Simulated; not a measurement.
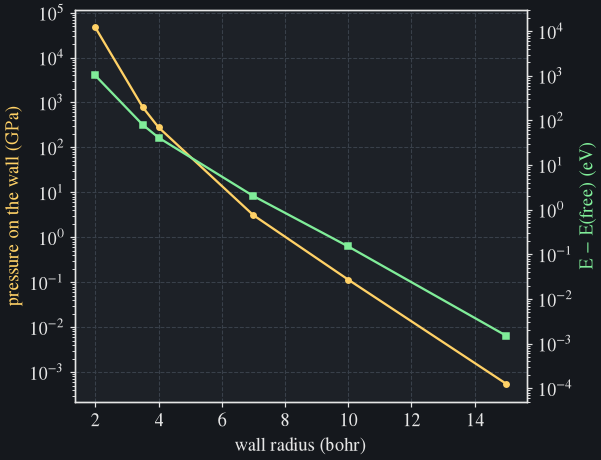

A free Ra atom in the configuration [Rn] 7s2. It is put inside a hard spherical wall of varying radius. Method: scalar-relativistic Kohn-Sham, PBEsol, spin-polarised, spherical densities, point nucleus; computed with the in-house radial solver. The plot shows the pressure on the wall (left axis) and the energy above the free species (right axis).

Read the pressure and the energy cost of confinement.

The pressure grows from 0.00055 GPa at 15 bohr through 3.1 GPa at 7 bohr to 47000 GPa at 2 bohr, and the energy above the free species from 0.00150 eV through 2.03 eV to 1020 eV. The pressure is −dE/dV with V = 4πR³/3.

Cost: 8 timed runs behind this took 0.42 to 0.52 s of wall time each (median 0.47 s), on one thread (processor not recorded).
